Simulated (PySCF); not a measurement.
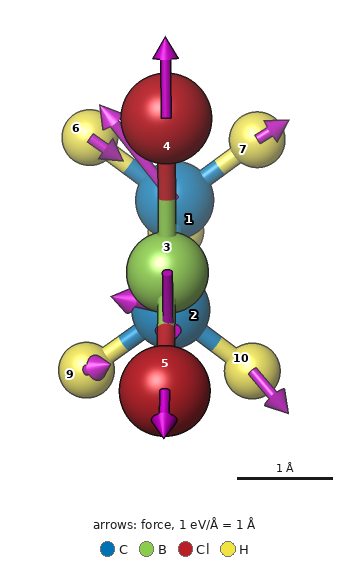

Starting geometry of C$_{2}$H$_{5}$BCl$_{2}$ with the computed forces as purple arrows. A ball-and-stick model, seen from a free direction.

The start comes from GFN2-xTB. Its atoms were then displaced at random by about 0.01 Å.

Theory: PySCF 2.14.0, density-fitted response routines, PBE0-D3(BJ)/def2-SVP geometry optimisation, gas phase. 

Question: Is this structure relaxed? If not, where do the atoms go?

Answer: It isn't relaxed: the largest force vector, on a C atom, is 1.31 eV/Å. The final displacements follow the starting forces only in part (cosine between the two patterns 0.34). The largest moves after the best rigid fit, 0.090 Å, are those of Cl atoms. Largest moves by element: Cl 0.090 Å, H 0.063 Å, C 0.042 Å, B 0.023 Å. Some distances before and after: B–Cl 1.721 → 1.754 Å, C–H 1.075 → 1.100 Å, C–C 1.498 → 1.522 Å, C–H 1.089 → 1.108 Å. Bond angles that change, for instance: B–C–H 109.3° → 105.5°, C–C–B 115.2° → 117.6°, C–C–H 109.2° → 111.4°. The energy falls by 7.96 kJ/mol in 8 geometry steps. The run took 55 s on 1 thread of Arm Neoverse N1 (shared host).
